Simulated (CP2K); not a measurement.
# Fluoroethane: bond lengths and angles

Fluoroethane (C₂H₅F), its geometry optimised with PBE in CP2K. Hydrogen atoms carry no label.

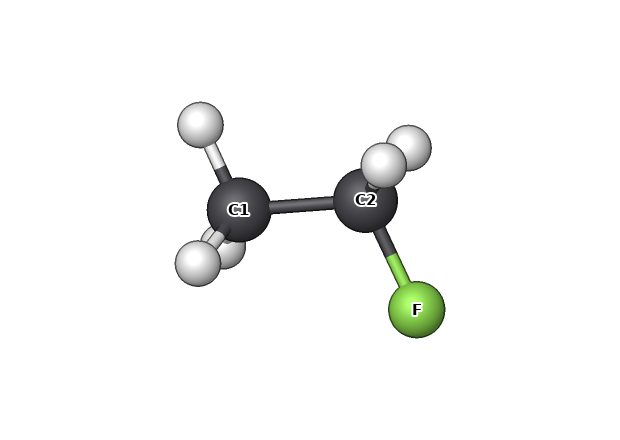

Among the bonds without hydrogen the shortest is a C–F bond with 1.420 Å, the longest a C–C bond with 1.512 Å.

| bond | length (Å) |
| --- | --- |
| C1–C2 | 1.512 |
| C2–F | 1.420 |

| angle | degrees |
| --- | --- |
| C1–C2–F | 110.1 |

Cost of the run (CP2K, relaxation, PBE, C2H5F, 8 atoms, basis TZV2P-MOLOPT): 89 s of wall time on 2 threads of Arm Neoverse V1, shared host.
